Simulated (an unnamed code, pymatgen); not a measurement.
**An unknown phase: cell and symmetry from its lines**

Radiation: neutrons of λ = 1.1545 Å. One phase. It contains Tl, Ni and P. Its calculated density is 8.63 g/cm³.

Simulated with pymatgen: kinematic powder neutron diffraction, constant wavelength, bound coherent scattering lengths of natural elements, Lorentz factor 1/(sin² θ cos θ), nuclear scattering alone; no thermal factor. Listed are lines of intensity 2 or more between 1° and 70°.

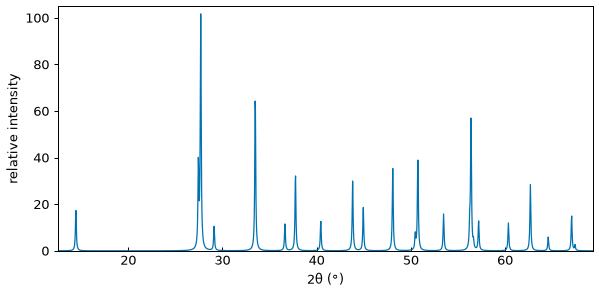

```csv
2θ (°),I
14.437,17.4
27.443,35.4
27.691,100.0
29.111,10.3
33.479,67.4
36.629,11.6
37.747,33.2
40.434,12.7
43.817,29.9
44.946,18.7
48.073,35.3
50.461,6.6
50.741,41.5
53.470,15.8
56.244,9.9
56.382,56.5
56.642,3.0
57.189,12.6
60.348,11.9
62.683,28.4
64.575,5.9
67.061,15.2
67.420,2.4
```

**Task.** Index the lines, give the cell and say what the absences tell of the space group.

The lines index on tetragonal axes, where 1/d² = (h² + k²)/a² + l²/c². Least squares over the listed lines gives 1/a² = 0.062237 and 1/c² = 0.011846 Å⁻².

```
2θ (°)  1/d² obs  hkl  1/d² calc
14.437   0.04738  002    0.04739
27.443   0.16885  103    0.16886
27.691   0.17186  112    0.17186
29.111   0.18955  004    0.18954
33.479   0.24895  200    0.24895
36.629   0.29633  202    0.29633
37.747   0.31403  114    0.31402
40.434   0.35839  105    0.35840
43.817   0.41781  213    0.41780
44.946   0.43849  204    0.43849
48.073   0.49790  220    0.49790
50.461   0.54528  222    0.54528
50.741   0.55095  116    0.55095
53.470   0.60735  215    0.60735
```

(The table shows the first 14 lines; the rest index alike.) Cell: a = 4.0084 Å, c = 9.1877 Å; volume 147.6 Å³.

All indices obey h+k+l=2n, so the lattice is body-centred (I). The space group sets no further condition on zones or rows. Absences alone leave I4, I-4, I4/m, I422, I4mm, I-4m2, I-42m and I4/mmm; intensities must choose among them.

The cell's mass is ρV/1.6605 = 767 u, which 2 × TlNi2P2 (383.72 u each) matches.

The pattern was computed from this structure, TlNi₂P₂, I4/mmm (no. 139):

```
site  atom    x    y       z
  2a    Tl    0    0       0
  4d    Ni  1/2    0     1/4
  4e     P  1/2  1/2  0.1313
```

The structure is made up (other elements in a known structure type) and was relaxed with DFT (PBEsol) in that symmetry; it need not be stable.

Run times and hardware (TlNi2P2), all on 4 threads of Arm Neoverse N1, shared host:

| program | run | level | atoms | k-mesh | cutoff | wall time |
| --- | --- | --- | --- | --- | --- | --- |
| pymatgen | neutron powder pattern | – | – | – | – | 1.9 s |
| unnamed code | cell relaxation | PBEsol, spin-polarised | 5 | 10×10×10 | 420 eV | 2 min |

[Logs are printed without paths, hosts, clocks, repeated set-up lines and the standing remarks that a program may print on its own settings, such as how far it seeks lower states.]

[A formula made up here can match a known compound.]
